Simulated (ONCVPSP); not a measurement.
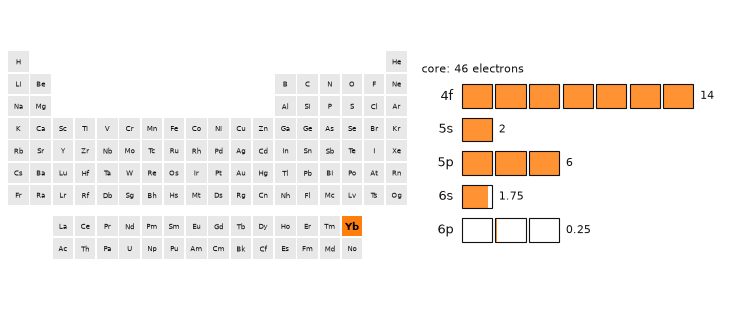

Fig. 1: Left, the place of ytterbium in the periodic table; right, the valence shells of the reference configuration: a box for each of the 2l + 1 orbitals, shaded by the share of the shell that is filled, with the electron count at the right.

# Pseudopotential generation for Yb

System: ytterbium (Yb, Z = 70), core [Kr] 4d10, reference valence 4f14 5s2 5p6 6s1.75 6p0.25, valence charge 24.
Method: ONCV potential, PBE, scalar-relativistic, made with ONCVPSP 4.0.1.

**What the run reported**

- outcome: ended with an error
- hardware: 1 CPU thread, shared host
- wall time: 4.3 s

**What went wrong**

The generator stopped with the message “sratom123: lschfb convergence ERROR n,l,iter= 4 3 2”. In words: the all-electron bound-state solver failed for one shell. It was at work on the f channel when it stopped.

**The input**
```
# ATOM AND REFERENCE CONFIGURATION
# atsym  z   nc   nv     iexc    psfile
  Yb 70.00    9    5        4      upf
#
#   n    l    f
    1    0    2.00
    2    0    2.00
    2    1    6.00
    3    0    2.00
    3    1    6.00
    3    2   10.00
    4    0    2.00
    4    1    6.00
    4    2   10.00
    4    3   14.00
    5    0    2.00
    5    1    6.00
    6    0    1.75
    6    1    0.25
#
# PSEUDOPOTENTIAL AND OPTIMIZATION
# lmax
    3
#
#   l,   rc,      ep,       ncon, nbas, qcut
    0    2.20    0.00    4    7    4.10
    1    2.25    0.00    4    7    5.40
    2    2.35    0.21    4    8    4.20
    3    1.00    0.00    4    8   17.30
#
# LOCAL POTENTIAL
# lloc, lpopt,  rc(5),   dvloc0
    4    5    0.65    2.00
#
# VANDERBILT-KLEINMAN-BYLANDER PROJECTORs
# l, nproj, debl
    0    2    2.40
    1    2    1.20
    2    1    3.30
    3    2    2.10
#
# MODEL CORE CHARGE
# icmod, fcfact, rcfact
    3    2.75    1.80
#
# LOG DERIVATIVE ANALYSIS
# epsh1, epsh2, depsh
   -4.00    5.00    0.02
#
# OUTPUT GRID
# rlmax, drl
    6.00    0.01
#
# TEST CONFIGURATIONS
# ncnf
    4
# nvcnf
#   n    l    f
    5
    4    3   14.00
    5    0    2.00
    5    1    6.00
    6    0    2.00
    6    1    0.00
#
    5
    4    3   14.00
    5    0    2.00
    5    1    6.00
    6    0    1.00
    6    1    0.00
#
    5
    4    3   14.00
    5    0    2.00
    5    1    6.00
    6    0    0.00
    6    1    0.00
#
    6
    4    3   13.00
    5    0    2.00
    5    1    6.00
    6    0    1.00
    6    1    0.00
    5    2    1.00
#
```

Command:
```bash
oncvpsp.x < Yb.dat > Yb.out
```

**Output (extracts)**
```
ONCVPSP  (Optimized Norm-Conservinng Vanderbilt PSeudopotential)
scalar-relativistic version 4.0.1

#   n    l    f        energy (Ha)
    1    0    2.00    -2.2507581E+03
    2    0    2.00    -3.8134303E+02
    2    1    6.00    -3.3605969E+02
    3    0    2.00    -8.5965690E+01
    3    1    6.00    -7.2317835E+01
    3    2   10.00    -5.5714616E+01
    4    0    2.00    -1.6924210E+01
    4    1    6.00    -1.2445609E+01
    4    2   10.00    -6.5540185E+00
    4    3   14.00    -1.2595608E-01
    5    0    2.00    -2.0342251E+00
    5    1    6.00    -1.0234470E+00
    6    0    1.75    -1.5303233E-01
    6    1    0.25    -4.7735587E-02

Reference configufation results
  iterations    49
  all-electron total energy (Ha)   -1.40597800D+04

Begin loop to  construct optimized pseudo wave functions
and semi-local pseudopoentials for all angular momenta

Calculating optimized projector #   1

 for l=   0

    Fraction of norm inside rc  0.978462
    Optimizing pswf for qcut=   4.10 a_B^-1,  ecut=   8.42 Ha
    Residual kinetic energy error=  9.41D-05 Ha

    Energy error per electron        Cutoff
         Ha          eV             Ha
         0.01000     0.27211        3.65
         0.00100     0.02721        4.94
         0.00010     0.00272        8.25
         0.00001     0.00027       25.24

Calculating optimized projector #   2

 for l=   0

    Fraction of norm inside rc  0.079888
    Optimizing pswf for qcut=   4.10 a_B^-1,  ecut=   8.42 Ha
    Residual kinetic energy error=  2.69D-04 Ha

    Energy error per electron        Cutoff
         Ha          eV             Ha
         0.01000     0.27211        2.79
         0.00100     0.02721        4.32
         0.00010     0.00272       14.85
         0.00001     0.00027       32.66

Calculating optimized projector #   1

 for l=   1

    Fraction of norm inside rc  0.923038
    Optimizing pswf for qcut=   5.40 a_B^-1,  ecut=  14.57 Ha
    Residual kinetic energy error=  2.15D-07 Ha

    Energy error per electron        Cutoff
         Ha          eV             Ha
         0.01000     0.27211        6.94
         0.00100     0.02721        9.13
         0.00010     0.00272       10.95
         0.00001     0.00027       12.58

Calculating optimized projector #   2

 for l=   1

    Fraction of norm inside rc  0.022890
    Optimizing pswf for qcut=   5.40 a_B^-1,  ecut=  14.57 Ha
    Residual kinetic energy error=  5.94D-07 Ha

    Energy error per electron        Cutoff
         Ha          eV             Ha
         0.01000     0.27211        3.93
         0.00100     0.02721        6.41
         0.00010     0.00272        8.40
         0.00001     0.00027       10.09

WARNING wellstate: moderately localized bound state found for n= 5 l=  2
WARNING scattering state with energy  0.05000000
WARNING will be used for the first projector

   Wellstate for l =  2  n =  6
     eigenvalue =   0.0500
     asymptotic potential =   0.5500
     half-point radius = 25.9743

Calculating optimized projector #   1

 for l=   2

    Fraction of norm inside rc  0.076441
    Optimizing pswf for qcut=   4.20 a_B^-1,  ecut=   8.81 Ha
    Residual kinetic energy error=  1.39D-04 Ha

    Energy error per electron        Cutoff
         Ha          eV             Ha
         0.01000     0.27211        4.32
         0.00100     0.02721        6.85
         0.00010     0.00272        9.57
         0.00001     0.00027       36.35

   Wellstate for l =  3  n =  5
     eigenvalue =   1.9740
     asymptotic potential =   2.4740
     half-point radius =  2.3403

Calculating optimized projector #   1

 for l=   3

    Fraction of norm inside rc  0.768409
    Optimizing pswf for qcut=  17.28 a_B^-1,  ecut= 149.32 Ha
    Residual kinetic energy error=  9.82D-05 Ha

    Energy error per electron        Cutoff
         Ha          eV             Ha
         0.01000     0.27211      114.23
         0.00100     0.02721      129.27
         0.00010     0.00272      150.74

Calculating optimized projector #   2

 for l=   3

    Fraction of norm inside rc  0.086660
    Optimizing pswf for qcut=  17.28 a_B^-1,  ecut= 149.32 Ha
    Residual kinetic energy error=  1.34D-05 Ha

    Energy error per electron        Cutoff
         Ha          eV             Ha
         0.01000     0.27211      107.02
         0.00100     0.02721      125.47
         0.00010     0.00272      138.95
         0.00001     0.00027      152.12

Construct Vanderbilt / Kleinmman-Bylander projectors

B matrix Hermiticity error, ll=   0
   1   2    1.6797E-04

  Orthonormal projector coefficients  2.9123E+01  1.3746E+00

B matrix Hermiticity error, ll=   1
   1   2    4.5611E-05

  Orthonormal projector coefficients  1.7235E+01  6.1651E-01

B matrix Hermiticity error, ll=   3
   1   2    6.6376E-04

  Orthonormal projector coefficients -1.6567E+01 -7.3518E+00

Model core correction analysis
  based on d2Exc/dn_idn_j

d2excae - all-electron derivatives

   -1.977270D-02   -1.189482D-02   -8.831169D-03   -1.191688D-03
   -4.099713D-04
   -1.189465D-02   -2.622464D-02   -2.270281D-02   -1.418956D-03
   -6.016766D-04
   -8.831006D-03   -2.270275D-02   -2.347307D-02   -2.832329D-03
   -6.849064D-04
   -1.191438D-03   -1.418507D-03   -2.831208D-03   -2.815359D-02
   -2.077835D-02
   -4.095588D-04   -6.016336D-04   -6.844891D-04   -2.076397D-02
   -2.948683D-02

d2excps - pseudofunction derivatives with no core correction

   -3.644011D-02   -2.074429D-02   -1.203529D-02   -1.742356D-03
   -5.461649D-04
   -2.074447D-02   -2.290033D-02   -2.052687D-02   -1.340084D-03
   -5.458108D-04
   -1.203517D-02   -2.052668D-02   -2.320713D-02   -2.754300D-03
   -6.825969D-04
   -1.742156D-03   -1.339553D-03   -2.753178D-03   -2.815603D-02
   -2.077218D-02
   -5.459490D-04   -5.457622D-04   -6.821798D-04   -2.075759D-02
   -2.946964D-02

rms 2nd derivative error    4.364561E-03

rmatch, rhocmatch    0.6909   46.0917

Teter function model core charge with specified parameters

d2excps - pseudofunction derivatives with core correction

   -2.393939D-02   -1.354717D-02   -8.627837D-03   -1.304197D-03
   -4.048973D-04
   -1.354716D-02   -1.641602D-02   -1.589264D-02   -1.057893D-03
   -3.736006D-04
   -8.627751D-03   -1.589252D-02   -1.936684D-02   -2.592334D-03
   -5.526323D-04
   -1.303984D-03   -1.057434D-03   -2.591209D-03   -2.812761D-02
   -2.076350D-02
   -4.046783D-04   -3.735456D-04   -5.522101D-04   -2.074890D-02
   -2.946414D-02

rms 2nd derivative error    3.028365E-03

Pseudoatom total energy -245.222244

Diagnostic tests using Vanderbilt-Kleinman-Bylander pseudopotentials
  1 or more projectors used as specified by nproj input data

   l    rcore       rmatch      e in        delta e   norm test  slope test

   0   2.2049829   2.2719310  -2.0342251   0.0000013   1.0001645   1.0001513
   0   2.2049829   2.2719310  -0.1530323   0.0000009   1.0000195   1.0000157

   1   2.2583807   2.3269500  -1.0234470   0.0000003   1.0001144   1.0001160
   1   2.2583807   2.3269500  -0.0477356   0.0000007   1.0000243   1.0000205

   2   2.3549572   2.4264588   0.0500000   0.0000006   1.0000006   1.0000006

   3   1.0010869   1.0314820  -0.1259561   0.0000162   1.0004019   1.0003552
   3   1.0010869   1.0314820   1.9740439   0.0000015   1.0007439   1.0007439

 Testing for bound ghosts
   n   l    E NL Schr. Eq   E Basis Diag.   E Cutoff

       0                      -19.219346     39.32  WARNING - GHOST(-)
   1   0       -2.034224       -2.034185     39.32
   2   0       -0.153031       -0.129121     39.32

       1                       -7.678048     43.92  WARNING - GHOST(-)
   2   1       -1.023447       -1.023362     43.92
   3   1       -0.047735        0.022918     43.92

       2                       -0.126026     46.47  WARNING - GHOST(-)
   3   2       -0.034537       -0.019770     46.47

   4   3       -0.125940       -0.117330    387.91

 Testing for highly-localized positive-energy ghosts
       l    <radius>/rc     E Basis Diag.   E Cutoff

Test configuration 0

   n   l     f        eae           eps        diff
   1   0  2.0000-2250.75814439
   2   0  2.0000 -381.34303369
   2   1  6.0000 -336.05968953
   3   0  2.0000  -85.96569045
   3   1  6.0000  -72.31783531
   3   2 10.0000  -55.71461604
   4   0  2.0000  -16.92421000
   4   1  6.0000  -12.44560869
   4   2 10.0000   -6.55401855
   4   3 14.0000   -0.12595608   -0.12593985    1.62D-05
   5   0  2.0000   -2.03422515   -2.03422389    1.25D-06
   5   1  6.0000   -1.02344696   -1.02344665    3.09D-07
   6   0  1.7500   -0.15303233   -0.15303146    8.72D-07
   6   1  0.2500   -0.04773559   -0.04773484    7.43D-07

    Total energies and differences
      AE_ref= -1.40597800D+04  AE_tst= -1.40597800D+04  dif=  0.00D+00
      PS_ref= -2.45222244D+02  PS_tst= -2.45222244D+02  dif= -1.71D-13
      PSP excitation error=  1.71D-13

Test configuration 1

sratom123: lschfb convergence ERROR n,l,iter=   4   3   2
```
